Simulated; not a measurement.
# ClF5Mo: molecular dynamics, part 2 of 2

Aim: follow the molecule's vibrations and see whether its bonds hold. The start is relaxed first. Runs: 150 steps of 2 fs under a Nosé-Hoover thermostat at 300 K; 150 steps of 2 fs at constant energy, with velocities drawn for 400 K.

RKS PBE-D4/def2-SVP. Earlier steps stand in the parts before.

## (9) What the atoms did

One step in 11; energies are changes from step 0:

| time (fs) | T (K) | potential energy change (meV/atom) | total energy change (meV/atom) |
| --- | --- | --- | --- |
| 0.0 | 400 | 0.0 | 0.00 |
| 22.0 | 430 | -2.7 | 0.02 |
| 44.0 | 424 | -2.3 | -0.09 |
| 66.0 | 304 | 9.0 | 0.18 |
| 88.0 | 379 | 2.0 | 0.09 |
| 110.0 | 213 | 17.4 | 0.20 |
| 132.0 | 219 | 17.0 | 0.30 |
| 154.0 | 342 | 5.5 | 0.15 |
| 176.0 | 352 | 4.5 | 0.09 |
| 198.0 | 270 | 12.2 | 0.21 |
| 220.0 | 372 | 2.6 | 0.08 |
| 242.0 | 310 | 8.5 | 0.12 |
| 264.0 | 249 | 14.1 | 0.15 |
| 286.0 | 502 | -9.5 | -0.08 |
| 300.0 | 442 | -3.9 | 0.02 |

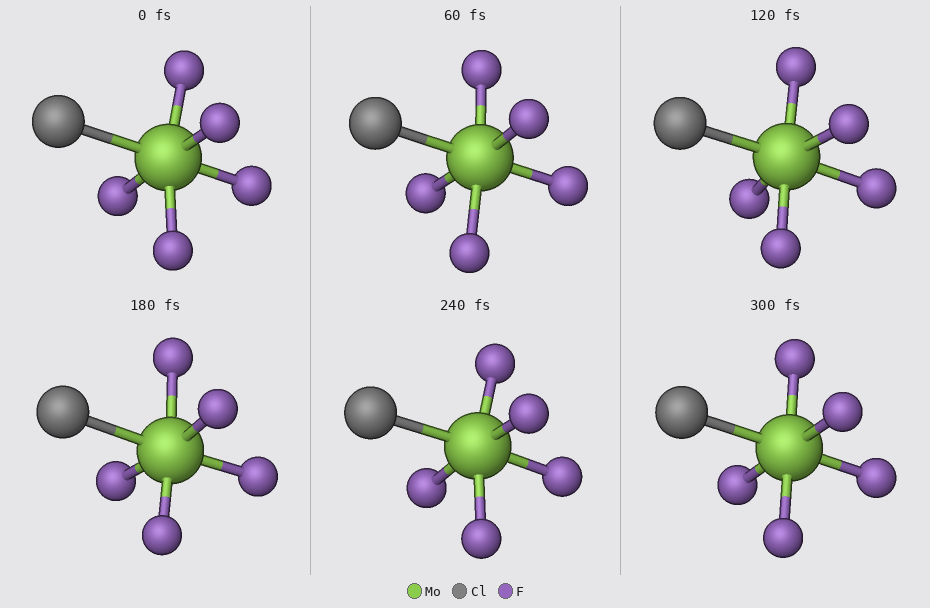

The system at six times, viewed from a free direction. Sticks join atoms within a bonding distance in each frame.

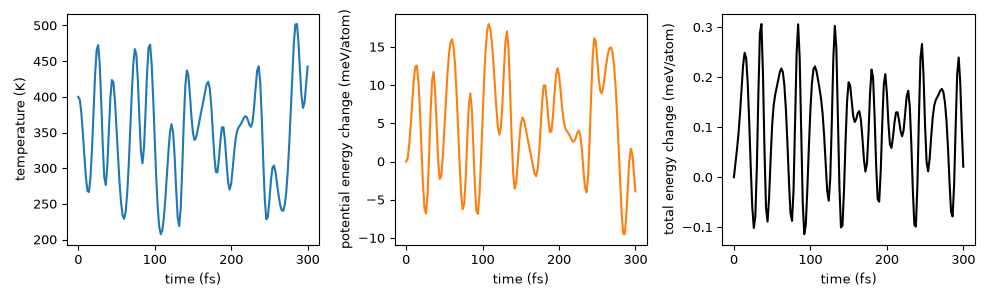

Traces against time; each panel has its own scale.

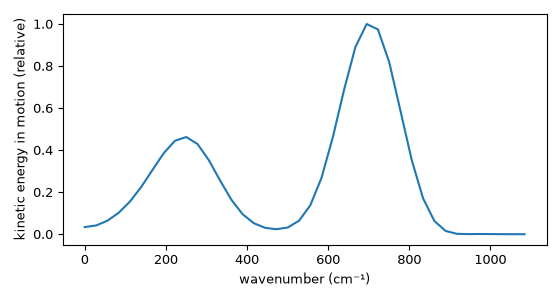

Power spectrum of the mass-weighted velocities; a run of 300 fs resolves no finer than about 220 cm⁻¹.

Maxima of the velocity power spectrum (cm⁻¹, relative height; resolution about 220 cm⁻¹): 250 (46), 690 (100).

## (10) Snapshots as a file

Extended XYZ, with forces in eV/Å:

```xyz
7
time_fs=38.0 T=303 dE=0.0642
Mo   -0.047    0.000    0.015    4.881   -0.048    0.684
Cl    0.016    0.009    2.295   -0.068   -0.067    0.329
F     1.854   -0.022   -0.006   -0.981    0.235   -0.030
F     0.013    1.838    0.094    0.012    0.238   -0.334
F    -1.800    0.043    0.004   -3.197   -0.115   -0.260
F     0.081   -1.833    0.079   -0.388   -0.333   -0.156
F     0.059   -0.041   -1.825   -0.259    0.090   -0.232
7
time_fs=76.0 T=459 dE=-0.0388
Mo   -0.001    0.011    0.024    1.623   -1.877   -0.673
Cl   -0.012   -0.022    2.288   -0.008    0.048    0.418
F     1.873    0.073    0.104   -0.724   -0.235   -0.345
F     0.032    1.828   -0.019   -0.132    0.761   -0.150
F    -1.809    0.016    0.071   -1.093    0.115   -0.166
F    -0.023   -1.884    0.033    0.186    1.155   -0.204
F    -0.044   -0.048   -1.871    0.148    0.033    1.120
7
time_fs=112.0 T=231 dE=0.1103
Mo    0.047    0.012    0.062   -3.172   -1.288   -0.754
Cl   -0.045   -0.037    2.388    0.152    0.089   -0.854
F     1.876    0.054    0.019    0.153   -0.085    0.113
F    -0.014    1.823   -0.195    0.105    0.313    0.433
F    -1.914    0.036    0.039    2.277   -0.011    0.196
F    -0.034   -1.860   -0.120    0.251    1.007    0.435
F    -0.067   -0.044   -1.805    0.233   -0.026    0.431
7
time_fs=150.0 T=350 dE=0.0339
Mo    0.016    0.001    0.051   -3.660    0.842    0.010
Cl   -0.026   -0.022    2.312    0.106    0.052    0.335
F     1.795   -0.009    0.008    2.134    0.208    0.150
F     0.004    1.870   -0.116    0.106   -0.754    0.271
F    -1.916    0.060    0.084    1.813   -0.216   -0.198
F     0.068   -1.837   -0.064   -0.268   -0.175    0.193
F     0.016   -0.047   -1.777   -0.231    0.044   -0.761
7
time_fs=188.0 T=357 dE=0.0272
Mo   -0.022   -0.015   -0.007    0.750    2.571    1.346
Cl    0.028    0.009    2.302   -0.228   -0.020    0.143
F     1.797    0.025    0.071    1.016   -0.152   -0.417
F     0.073    1.850    0.101   -0.320   -0.395   -0.413
F    -1.829   -0.009    0.019   -1.243    0.100   -0.149
F     0.024   -1.793    0.101    0.013   -2.120   -0.240
F    -0.007   -0.016   -1.846    0.013    0.015   -0.269
7
time_fs=224.0 T=360 dE=0.0265
Mo   -0.018   -0.007    0.043    3.641    0.172   -0.377
Cl    0.019    0.029    2.314   -0.048   -0.051    0.212
F     1.931   -0.007   -0.080   -2.191   -0.073    0.135
F    -0.009    1.835    0.089   -0.016    0.101   -0.123
F    -1.798   -0.028   -0.117   -1.788    0.065    0.165
F    -0.042   -1.845    0.093    0.147   -0.174   -0.094
F    -0.029    0.026   -1.814    0.256   -0.040    0.082
7
time_fs=262.0 T=262 dE=0.0900
Mo    0.005    0.011    0.074    1.324   -1.958   -1.499
Cl   -0.007    0.032    2.374    0.170   -0.011   -0.519
F     1.909   -0.089   -0.206   -1.776    0.282    0.912
F    -0.094    1.838    0.001    0.285    0.260    0.229
F    -1.835   -0.009   -0.103    0.247   -0.140    0.244
F    -0.038   -1.901    0.011   -0.005    1.637    0.209
F     0.046    0.046   -1.798   -0.244   -0.069    0.424
7
time_fs=300.0 T=442 dE=-0.0273
Mo    0.013    0.014    0.018   -2.604   -2.096    0.053
Cl    0.021    0.030    2.308   -0.069   -0.030    0.020
F     1.812   -0.046    0.066    1.283   -0.021   -0.247
F    -0.002    1.839    0.031   -0.029    0.484   -0.199
F    -1.885   -0.056    0.052    1.264    0.178   -0.170
F    -0.031   -1.896    0.018    0.119    1.483   -0.139
F     0.002    0.030   -1.856    0.036    0.002    0.680
```

On run 2: The temperature starts at 400 K and averages 350 K in the second half, where it ranges from 228 to 502 K. The total energy strays from its start by at most 0.31 meV/atom, 1.0 % of the mean kinetic energy, which is good for a step of 2 fs. The bonding pattern survives the run.

## (11) Outcome

What follows sums up all 2 parts.

| quantity | value |
| --- | --- |
| relaxation of the start | 4 moves, 0.559 eV lower |
| run 1: length | 150 steps of 2 fs |
| run 1: temperature, first and last step | 300 and 338 K |
| run 1: temperature, second half | mean 272 K, from 116 to 442 K |
| run 1: potential energy, second half | +28 meV/atom from this run's first step |
| run 1: largest change of the conserved energy | 0.46 meV/atom |
| run 1: bonds formed or broken | 0 |
| run 2: length | 150 steps of 2 fs |
| run 2: temperature, first and last step | 400 and 442 K |
| run 2: temperature, second half | mean 350 K, from 228 to 502 K |
| run 2: potential energy, second half | +5 meV/atom from this run's first step |
| run 2: largest change of the total energy | 0.31 meV/atom |
| run 2: bonds formed or broken | 0 |

**Reading.** Mean temperatures of the second halves: 272 K, 350 K. No bond formed or broke in any run. 300 fs on 7 atoms is far too short and small for converged averages.

Wall time of the runs with 7 atoms in the input: PBE-D4/def2-SVP relaxation, 17 s; PBE-D4/def2-SVP dynamics (2 runs), 7.3 to 7.4 min each. They ran on 2 threads of Arm Neoverse V1. Launch command: `dft run input.yaml --threads 2 --pin off --max-ram 3072MiB --backend cpu --events-out ev --progress --plain --runs-dir out`. Each time covers all that its run computed. The hosts were shared, and the program was a development build.
